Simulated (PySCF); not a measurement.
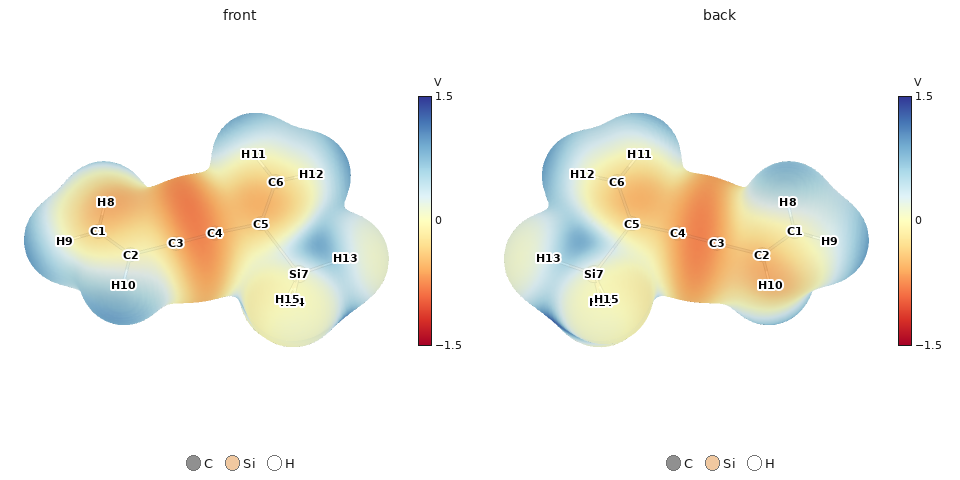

C6H8Si. The molecular electrostatic potential painted on the density surface at 0.002 e/bohr³, seen from the front and from behind; the colour scale runs from red (negative) to blue (positive).

Geometry: GFN2-xTB.

Level of theory: PySCF 2.14.0, PBE0/pcSseg-1, SCF density, gas phase, non-relativistic.

```xyz
15

C     3.5250    0.3234   -0.1529
C     2.5333   -0.1829   -0.8799
C     1.1721   -0.0033   -0.5755
C     0.0010    0.1638   -0.3225
C    -1.3718    0.2897   -0.0406
C    -1.8727    1.4316    0.4379
Si   -2.4199   -1.2510   -0.3913
H     3.3332    0.9135    0.7277
H     4.5561    0.1582   -0.4137
H     2.7367   -0.7795   -1.7622
H    -1.2553    2.2982    0.6214
H    -2.9226    1.5341    0.6559
H    -3.8071   -0.9502   -0.0353
H    -2.3082   -1.5795   -1.8144
H    -1.9042   -2.3580    0.4178
```

### Where is the surface potential most negative and most positive?

The most negative region (about −0.8 V) lies over C3 and C4, the most positive (about +1.2 V) over Si7.

### What dipole moment does the calculation give?

Its dipole moment is 0.33 D.

Timing: the PBE0/pcSseg-1 NMR shielding run behind this (15 atoms in its input) took 40 s on one thread of Arm Neoverse N1, with a peak memory of 0.74 GiB. The host was shared with other jobs, which can slow a run.
